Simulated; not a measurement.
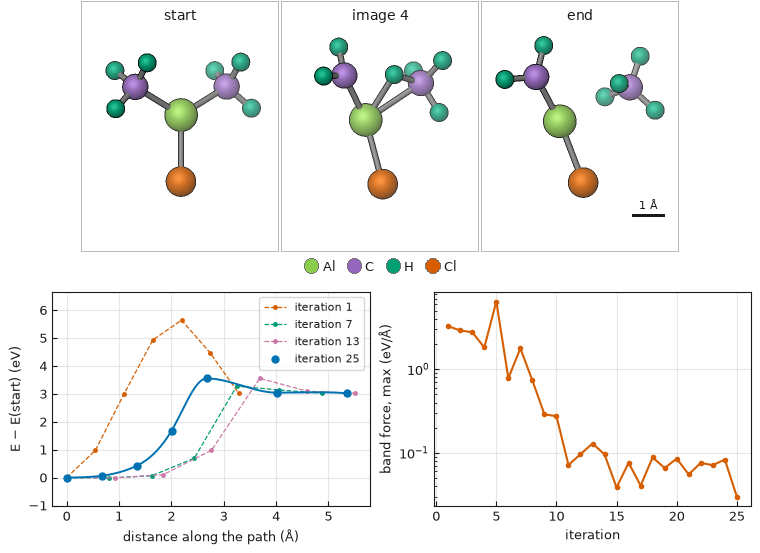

NEB run on C₂H₆AlCl. Images are numbered from 0 (start) to 6 (end). The plot follows the band through its iterations. Style: ball-and-stick. Shown at a tilt.

Theory: RKS PBE0-D4/def2-SVP. Settings: 5 movable images; climbing image.

Judge this run.

The run is converged, with reservations. The band converged in 25 iterations. The largest component of the band force went from 3.3 to 0.03 eV/Å. The climbing image converged on the top of the path. The largest force component is 0.29 eV/Å at the start and 0.29 eV/Å at the end; unless such forces sit on atoms held in place, that end is no minimum, and the barrier measured from it can be far off. The first iteration put the highest image at 5.64 eV. The highest point, image 4, lies 3.55 eV above the start and 0.53 eV above the end; the end is at +3.02 eV relative to the start.

Cost: 5.1 min on 4 threads of Intel Xeon @ 2.50GHz, on a shared host.
